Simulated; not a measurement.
# NaRu3: a trial structure relaxed, part 2 of 2

Aim: relax NaRu3 from this start, random cell with space group P6/mmm (No. 191), and see where it ends.

DFT PBE, scalar-relativistic, plane waves, PAW. The steps go on from the part before.

### Step 3. Coarse relaxation (candidate A)

input.yaml reads:

```yaml
crystal:
  lattice:
    - [5.5845732995, 0.0, 0.0]
    - [-2.7922866498, 4.8363823467, 0.0]
    - [0.0, 0.0, 2.3937494369]
  atoms:
    - { symbol: Na, position: [0.0, 0.0, 0.5] }
    - { symbol: Ru, position: [0.5, 0.0, 0.5] }
    - { symbol: Ru, position: [0.0, 0.5, 0.5] }
    - { symbol: Ru, position: [0.5, 0.5, 0.5] }
basis:
  ecutwfc: 420
kpoints:
  mp_grid: { grid: [6, 6, 8] }
hamiltonian:
  xc: pbe
scf:
  occupations: { method: gaussian, width: 0.1 }
  lower_state_search: "off"
output:
  forces: true
  stress: true
  eigenvalues: true
relax:
  adjacent_minimum: "off"
  f_tol: 0.04
  max_steps: 70
  cell: { stress_tol: 0.4 }
```

On the command line:

```sh
$ dft run input.yaml --threads 1 --pin off --max-ram 2560MiB --backend cpu --events-out ev --progress --plain --runs-dir out
```

The log of the run, cut to the lines that bear on the results:

```text
Warning: RAYON_NUM_THREADS=1 ignored (pool sized by the plan → 1); use --threads N
[...]
Pseudopotentials: kind: paw
Pseudopotential: Na, paw, valence charge 9, recommended cutoff 420 eV (normal), Na.paw
Pseudopotential: Ru, paw, valence charge 16, recommended cutoff 420 eV (normal), Ru.paw
Functional definition: PBE
[...]
Crystal: 4 atoms, lattice volume = 64.653 Å³
Basis set: ecut = 420 eV, 1245 PW (Γ), exchange–correlation on 80×80×36 points (8 copies of the dense FFT grid, shifted against one another)
Bands: 35, of which v1, the nominal top of the filled ones, is band 29 counted from 1 (28 counted from 0)
Symmetry: 24 space group operations
Space group: P6/mmm (ITA 191), of the structure as read, at distance tolerance 4.0e-5 Å
k-points: 35 of 288
[...]
SCF iter   1: F=—  HF=-19118.762568 eV  |F-HF|=—  |Δ(HF+E_count)|=         —  Δρ=4.90e-3  dr2=1.21e-2  ethr=1.77e-3  ⟨swp⟩=4.7  Hψ=3904  notcnv=0
[...]
  atom   4  Ru    -0.00000000     0.00000000     0.00000000
[...]
--- Stress (GPa, compression-positive) ---
        0.013097       0.000000       0.000000
       -0.000000       0.013097       0.000000
        0.000000       0.000000       0.060429
  P = ⅓ Tr σ = 0.0289 GPa (0.289 kbar)
--- Band table (eV; the first three rows and the last of 35) ---
[...]
--- Relaxed structure (4 steps of the walk, 4 accepted, 1 SCFs on fresh bases) ---
  F+E_penalty+E_count = -19118.79480284 eV   max|allowed force component| = 3.787e-29 eV/Å   (the final SCF, on the basis selected at the relaxed cell)
  cell:  # Å, volume = 63.8537 Å³
    - [5.598378802002847, 2.893892128047254e-11, 0.0]
    - [-2.799189401026485, 4.848338262528288, 0.0]
    - [0.0, 0.0, 2.352506381779241]
  atoms:
    - { symbol: Na, position: [-4.411158414028972e-35, -2.3021923604807832e-35, 0.49999999999999994] }
    - { symbol: Ru, position: [0.49999999999999994, 0.0, 0.49999999999999994] }
    - { symbol: Ru, position: [0.0, 0.49999999999999994, 0.49999999999999994] }
    - { symbol: Ru, position: [0.5, 0.49999999999999994, 0.49999999999999994] }
```

Run time: 19 s. Hardware: 1 thread of Arm Neoverse V2, shared host; peak memory 0.36 GiB.

Step by step:

```
step  energy from step 1 (eV/cell)  largest force component (eV/Å)  pressure (GPa)  volume (Å³)
   1                        0.0000                          0.0000           -2.80        64.65
   2                       -0.0307                          0.0000            0.05        63.75
   3                       -0.0310                          0.0000           -0.38        64.06
   4                       -0.0314                          0.0000            0.02        63.85
   5                       -0.0310                          0.0000            0.03        63.85
```

Step 1 is the start. Step 5 repeats the geometry before it on a plane-wave basis chosen anew for that cell, so its energy need not be comparable with the rows above.

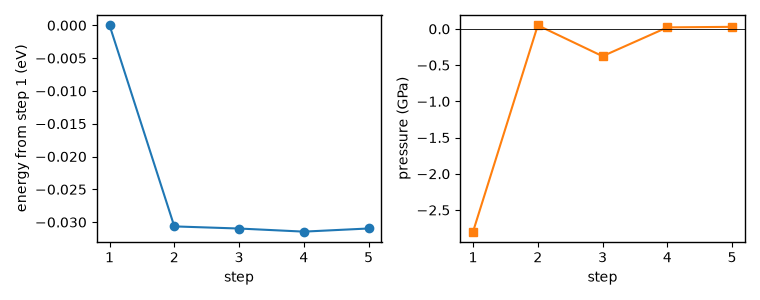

Energy and pressure along the relaxation.

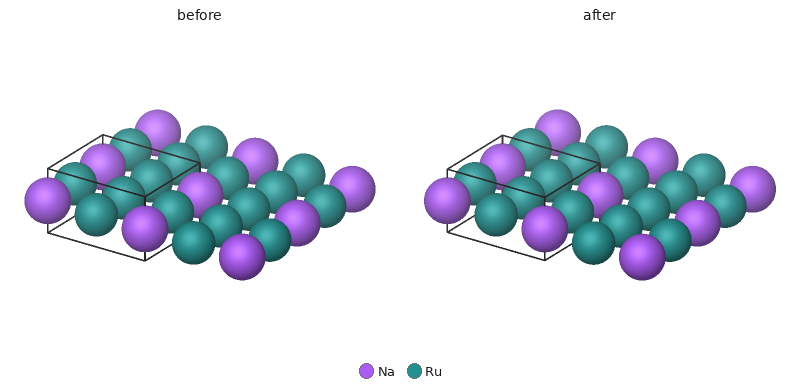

Before and after, at one scale. The change is too small to see at this scale.

|  | before | after | change |
| --- | --- | --- | --- |
| a (Å) | 5.585 | 5.598 | +0.2 % |
| b (Å) | 5.585 | 5.598 | +0.2 % |
| c (Å) | 2.394 | 2.353 | -1.7 % |
| volume (Å³/atom) | 16.16 | 15.96 | -1.2 % |
| shortest distance (Å) | 2.394 | 2.353 | -1.7 % |
| space group (0.01 Å) | P6/mmm | P6/mmm | same |

The run keeps the 24 symmetry operations of the start, so it could not have lowered the symmetry.

### Step 4. Relaxing cell and atoms (candidate A)

input.yaml reads:

```yaml
crystal:
  lattice:
    - [5.598378802, 0.0, 0.0]
    - [-2.799189401, 4.8483382625, 0.0]
    - [0.0, 0.0, 2.3525063818]
  atoms:
    - { symbol: Na, position: [0.0, 0.0, 0.5] }
    - { symbol: Ru, position: [0.5, 0.0, 0.5] }
    - { symbol: Ru, position: [0.0, 0.5, 0.5] }
    - { symbol: Ru, position: [0.5, 0.5, 0.5] }
basis:
  ecutwfc: 420
kpoints:
  mp_grid: { grid: [12, 12, 20] }
hamiltonian:
  xc: pbe
scf:
  occupations: { method: gaussian, width: 0.1 }
output:
  forces: true
  stress: true
  eigenvalues: true
relax:
  adjacent_minimum: "off"
  f_tol: 0.01
  max_steps: 80
  cell: { stress_tol: 0.05 }
```

On the command line:

```sh
$ dft run input.yaml --threads 1 --pin off --max-ram 2560MiB --backend cpu --events-out ev --progress --plain --runs-dir out
```

The log of the run, cut to the lines that bear on the results:

```text
Warning: RAYON_NUM_THREADS=1 ignored (pool sized by the plan → 1); use --threads N
[...]
[... 4 set-up lines as earlier in the session ...]
[...]
Crystal: 4 atoms, lattice volume = 63.854 Å³
Basis set: ecut = 420 eV, 1219 PW (Γ), exchange–correlation on 80×80×32 points (8 copies of the dense FFT grid, shifted against one another)
Bands: 35, of which v1, the nominal top of the filled ones, is band 29 counted from 1 (28 counted from 0)
[... 2 set-up lines as earlier in the session ...]
k-points: 209 of 2880
[...]
SCF iter   1: F=—  HF=-19118.575700 eV  |F-HF|=—  |Δ(HF+E_count)|=         —  Δρ=5.18e-3  dr2=7.44e-3  ethr=1.77e-3  ⟨swp⟩=4.8  Hψ=23662  notcnv=0
[...]
--- Stress (GPa, compression-positive) ---
       -0.000639       0.000000       0.000000
        0.000000      -0.000639      -0.000000
        0.000000      -0.000000      -0.011158
  P = ⅓ Tr σ = -0.0041 GPa (-0.041 kbar)
--- Band table (eV; the first three rows and the last of 209) ---
[...]
--- Relaxed structure (4 steps of the walk, 4 accepted, 1 SCFs on fresh bases) ---
  F+E_penalty+E_count = -19118.58578088 eV   max|allowed force component| = 1.735e-29 eV/Å   (the final SCF, on the basis selected at the relaxed cell)
  cell:  # Å, volume = 63.7472 Å³
    - [5.5725813150637595, 1.4387085564351452e-33, -3.596771391087863e-34]
    - [-2.7862906575318798, 4.82599698349971, 2.6820554295653525e-19]
    - [-1.5114067751939555e-34, 1.3013845513151462e-19, 2.3703798953224133]
  atoms:
    - { symbol: Na, position: [-7.748858760620519e-35, -3.611118645726067e-35, 0.49999999999999994] }
    - { symbol: Ru, position: [0.5, -1.4444474582904269e-34, 0.49999999999999994] }
    - { symbol: Ru, position: [-6.741532142294292e-21, 0.5, 0.49999999999999994] }
    - { symbol: Ru, position: [0.5, 0.5, 0.49999999999999994] }
```

It took 93 s on 1 thread of Arm Neoverse V2, shared host; peak memory 0.58 GiB.

The steps of the relaxation:

```
step  energy from step 1 (eV/cell)  largest force component (eV/Å)  pressure (GPa)  volume (Å³)
   1                        0.0000                          0.0000            0.35        63.85
   2                       -0.0061                          0.0000            0.85        63.42
   3                       -0.0068                          0.0000           -0.27        63.85
   4                       -0.0069                          0.0000            0.00        63.75
   5                       -0.0070                          0.0000            0.00        63.75
```

Step 1 is the start. Step 5 repeats the geometry before it on a plane-wave basis chosen anew for that cell, so its energy need not be comparable with the rows above.

|  | before | after | change |
| --- | --- | --- | --- |
| a (Å) | 5.598 | 5.573 | -0.5 % |
| b (Å) | 5.598 | 5.573 | -0.5 % |
| c (Å) | 2.353 | 2.370 | +0.8 % |
| volume (Å³/atom) | 15.96 | 15.94 | -0.2 % |
| shortest distance (Å) | 2.353 | 2.370 | +0.8 % |
| space group (0.01 Å) | P6/mmm | P6/mmm | same |

The run keeps the 24 symmetry operations of the start, so it could not have lowered the symmetry.

### Step 5. Variant: ecutrho_ratio 9, basis.precision f64, hubbard.sites [{species: Ru, l: d, u_eff: 1.0}], hubbard.double_counting fll, eigensolver.kind davidson

input.yaml: that of step 4 with these lines changed.

```diff
@@ -12,2 +12,4 @@
   ecutwfc: 420
+  ecutrho_ratio: 9
+  precision: f64
 kpoints:
@@ -16,8 +18,10 @@
   xc: pbe
+  hubbard: { sites: [{ species: Ru, l: d, u_eff: 1.0 }], double_counting: fll }
 scf:
   occupations: { method: gaussian, width: 0.1 }
+  eigensolver: { kind: davidson }
 output:
   forces: true
+  eigenvalues: true
   stress: true
-  eigenvalues: true
 relax:
```

On the command line:

```sh
$ dft run input.yaml --threads 1 --pin off --max-ram 2560MiB --backend cpu --events-out ev --progress --plain --runs-dir out
```

The log of the run, cut to the lines that bear on the results:

```text
Warning: RAYON_NUM_THREADS=1 ignored (pool sized by the plan → 1); use --threads N
Na: projections on atomic orbitals take those of the free atom [He] 2s2 2p6 3s1, of charge +0.00 (hamiltonian.pseudopotentials.projection_atoms); the dataset's partial waves leave at most 1.8e-8 of an orbital's norm unspanned inside its sphere
Ru: projections on atomic orbitals take those of the free atom [Ar 3d10] 4s2 4p6 4d7 5s1, of charge +0.00 (hamiltonian.pseudopotentials.projection_atoms); the dataset's partial waves leave at most 8.1e-6 of an orbital's norm unspanned inside its sphere
[...]
[... 4 set-up lines as earlier in the session ...]
[...]
        0.001061       0.000000       0.000000
        0.000000       0.001061      -0.000000
        0.000000      -0.000000      -0.007684
  P = ⅓ Tr σ = -0.0019 GPa (-0.019 kbar)
--- Band table (eV; the first three rows and the last of 209) ---
[...]
Occupation matrices written to <dir>
--- Relaxed structure (4 steps of the walk, 4 accepted, 1 SCFs on fresh bases) ---
  F+E_penalty+E_count = -19115.74705832 eV   max|allowed force component| = 6.311e-30 eV/Å   (the final SCF, on the basis selected at the relaxed cell)
  cell:  # Å, volume = 63.5652 Å³
    - [5.5669392501417, -4.136287099751042e-33, -3.956448530196649e-33]
    - [-2.78346962507085, 4.821110811947405, 1.0238146020443677e-19]
    - [-1.662547452713351e-33, 4.967744110819164e-20, 2.3684023888261714]
  atoms:
    - { symbol: Na, position: [7.147005652999508e-36, -1.0306734468009817e-34, 0.5000000000000001] }
    - { symbol: Ru, position: [0.5, 5.717604522399606e-35, 0.5000000000000001] }
    - { symbol: Ru, position: [-2.576037092171835e-21, 0.5, 0.5000000000000001] }
    - { symbol: Ru, position: [0.5, 0.5, 0.5000000000000001] }
```

Run time: 2.5 min. Hardware: 1 thread of Arm Neoverse V2, shared host; peak memory 0.87 GiB.

```tsv
run	ending	energy change	pressure (GPa)	gap (eV)	force (eV/Å)	cycles	time
step 4	converged	0	0.0	0.00	0.00	-	93 s
variant	converged	+709.7 meV/atom (U changed: no physical gain or loss)	0.0	0.00	0.00	-	2.5 min
```

Changing the numerical grids, arithmetic precision, Hubbard U and solver moves the energy by +709.7 meV/atom, and the final volume goes from 63.75 to 63.57 Å³. The U term adds an energy of its own, so the shift says nothing about which run is better. Cost: 2.5 min against 93 s.

### Step 6. Ranking

This closing draws on all 2 parts.

Formation energies count from the elements, computed with the same settings in runs not shown here.

Rows marked E are candidates relaxed earlier by the same steps.

```
candidate                                          start  space group at the end  atoms  volume (Å³/atom)  energy above the lowest (meV/atom)  gap on the mesh (eV)  formation energy (eV/atom)
       E2              BiF3 (D0_3) type (Fm-3m, No. 225)                   Fm-3m      4             14.58                                 0.0                  0.00                      +0.833
       E1           TiAl3 (D0_22) type (I4/mmm, No. 139)                  I4/mmm      4             14.63                                18.5                  0.00                      +0.851
        A  random cell with space group P6/mmm (No. 191)                  P6/mmm      4             15.94                               145.6                  0.00                      +0.978
       E3               anti-Li3N type (P6/mmm, No. 191)                  P6/mmm      4             19.34                              1655.4                  0.00                      +2.488
```

**Reading.** E2 (Fm-3m) is lowest, 19 meV/atom under E1. Other structures, not tried here, may lie lower. The lowest formation energy here, +0.83 eV/atom, is positive, so the elements lie lower than the structures tried; another structure of the compound can lie lower.
